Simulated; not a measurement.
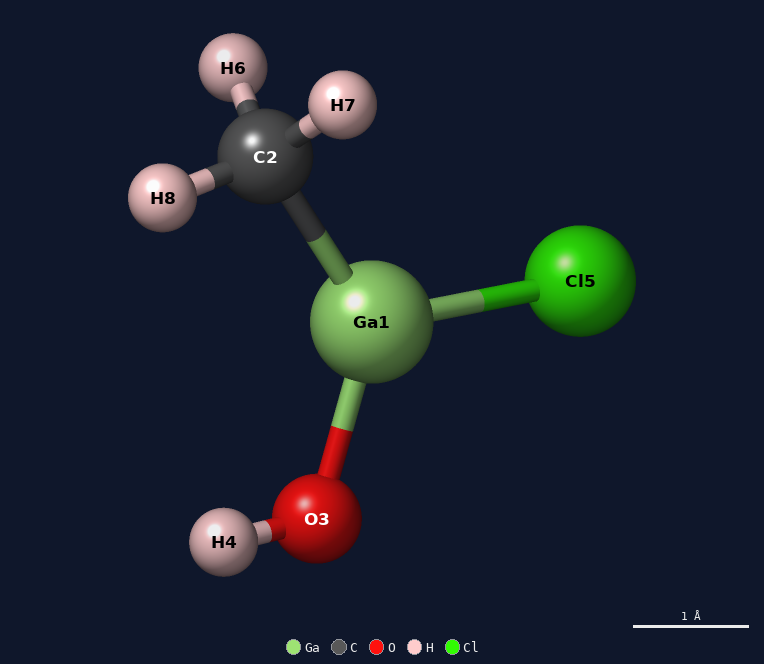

Atoms carry their numbers in the input. The geometry was computed by an optimisation with PBE0-D4/def2-TZVP.

Give the bond lengths.

```json
{"bond": "Ga1–C2", "length (Å)": "1.949"}
{"bond": "Ga1–O3", "length (Å)": "1.780"}
{"bond": "Ga1–Cl5", "length (Å)": "2.140"}
{"bond": "C2–H6", "length (Å)": "1.091"}
{"bond": "C2–H7", "length (Å)": "1.091"}
{"bond": "C2–H8", "length (Å)": "1.090"}
{"bond": "O3–H4", "length (Å)": "0.960"}
```

Cost: the PBE0-D4/def2-TZVP run behind this (8 atoms in its input) needed 32 s on 4 threads (processor not recorded). The program was a development build.
